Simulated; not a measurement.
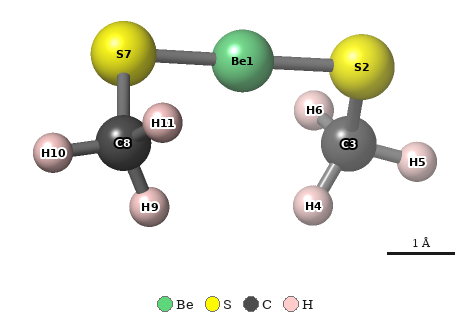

Fig. 1: The structure as given in the input (ball-and-stick view, seen at a tilt; atoms are numbered from 1 in the order of the input). Sticks mark near contacts.

## What a change does: single-point calculation on C₂H₆BeS₂

System: C₂H₆BeS₂ (Be(SMe)2).
Method of run 1: RKS PBE-D4/def2-TZVP.

The geometry comes from this level: PBE-D4/def2-SVP. Text and figures count atoms from 1; the logs count them from 0 in places.

Input file, run 1:
```yaml
crystal:
  periodic: [false, false, false]
  atoms:
    - {symbol: Be, position_ang: [0.949315, 0.420117, 0.008698]}
    - {symbol: S, position_ang: [1.047460, 0.176650, 1.895242]}
    - {symbol: C, position_ang: [0.451419, -1.565308, 2.080689]}
    - {symbol: H, position_ang: [-0.502610, -1.735455, 1.548051]}
    - {symbol: H, position_ang: [0.286381, -1.730784, 3.162084]}
    - {symbol: H, position_ang: [1.213599, -2.282755, 1.723505]}
    - {symbol: S, position_ang: [0.863653, 0.668787, -1.877782]}
    - {symbol: C, position_ang: [-0.823242, 1.400795, -2.084090]}
    - {symbol: H, position_ang: [-1.598845, 0.806027, -1.566861]}
    - {symbol: H, position_ang: [-1.040322, 1.396841, -3.168939]}
    - {symbol: H, position_ang: [-0.846808, 2.445095, -1.720608]}
basis:
  gaussian: {orbitals: def2-TZVP, initial_orbitals: start.molden}
hamiltonian: {xc: pbe, dispersion: d4}
scf: {omitted_lower_state_checks: [starts]}
output: {orbitals: {seedname: orbitals}}
```

Launched with:
```bash
dft run in.yaml --threads 2 --pin off --events-out ev --progress --plain --max-ram 4352MiB
```

Hardware: 2 threads of Arm Neoverse V2, 23 GiB of memory available, shared host.

Output (run 1):
```
Functional definition: PBE
  parameter kappa = 0.804
  parameter beta = 0.06672455060314922
  exchange = pbe_x(kappa = kappa, mu = beta*pi^2/3)
  correlation = pbe_c(beta = beta)
these checks for a lower state are left out or cut short: starts
1287 factors; their error is unknown
mean field evaluation 1: about -24234.1084 eV, gradient 1.2e1 eV
mean field evaluation 2: about -24234.2089 eV, gradient 1.3e-1 eV
mean field evaluation 4: about -24234.1759 eV, gradient 5.4e-4 eV
mean field -24234.17585019 eV, -890.5895359800 hartree, gradient 1.8e-5 eV, S^2 0.000000; 0 other end points of the search recorded, 0 dependent functions left out
reference -24234.17589885 eV, -890.5895377683 hartree; 27, 27 occupied and 164, 164 virtual orbitals, 1287 factors
Total energy: -24234.39373531 eV, -890.5975431106 hartree
Checks for a lower state left out: starts
```

The input of run 2 differs as follows (lines with − go, lines with + come):
```diff
-hamiltonian: {xc: pbe, dispersion: d4}
+hamiltonian: {xc: {name: CAM-B3LYP}, dispersion: d4}
```

How does run 2 compare with run 1?

The total energies belong to different models, so their difference says nothing on which is more stable or more accurate. The HOMO goes from −5.88 to −8.35 eV. The LUMO goes from −1.53 to 0.31 eV. On the same kind of shared host run 2 took about 1.6 times as long.

Output (run 2):
```
Functional definition: CAM-B3LYP
  parameter alpha = 0.19
  parameter beta = 0.46
  parameter omega = 0.33/bohr
  parameter ac = 0.81
  exchange = (1 - alpha - beta)*b88_x + beta*b88_x_sr(omega) + alpha*exact_x + beta*exact_x_lr(omega)
  correlation = (1 - ac)*vwn5_c + ac*lyp_c
these checks for a lower state are left out or cut short: starts
1307 factors; their error is unknown
357 factors; integrals over basis functions are off by at most 2.6e-5 eV
mean field evaluation 1: about -24246.1934 eV, gradient 7.9e0 eV
mean field evaluation 2: about -24246.2844 eV, gradient 9.0e-2 eV
mean field evaluation 4: about -24246.3002 eV, gradient 2.2e-4 eV
mean field -24246.30018807 eV, -891.0350971792 hartree, gradient 7.9e-6 eV, S^2 0.000000; 0 other end points of the search recorded, 0 dependent functions left out
reference -24246.30033634 eV, -891.0351026278 hartree; 27, 27 occupied and 164, 164 virtual orbitals, 1307 factors
Total energy: -24246.49112473 eV, -891.0421139720 hartree
Checks for a lower state left out: starts
```

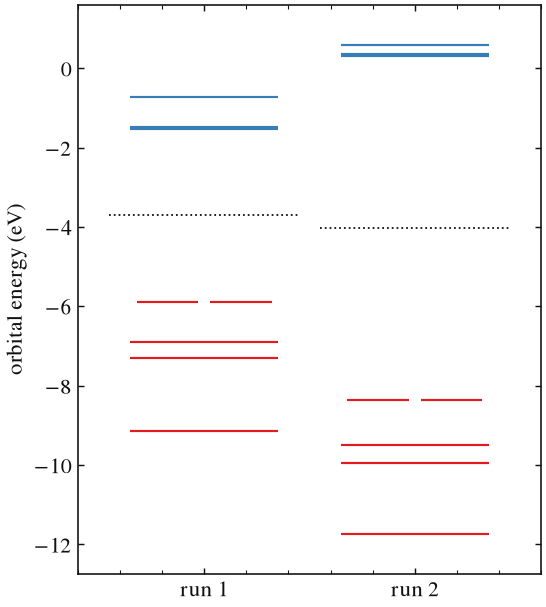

Fig. 2: The five highest filled and three lowest empty orbital energies of the two runs; the dotted lines part filled from empty levels. The HOMO–LUMO gap is 4.35 eV in run 1 and 8.67 eV in run 2.

The two runs side by side:

```csv
quantity,run 1,run 2
outcome,converged,converged
total energy (hartree),−890.597543,−891.042114
HOMO (eV),−5.88,−8.35
LUMO (eV),−1.53,0.31
basis functions,191,191
wall time (shared host),2.6 s,4.2 s
```
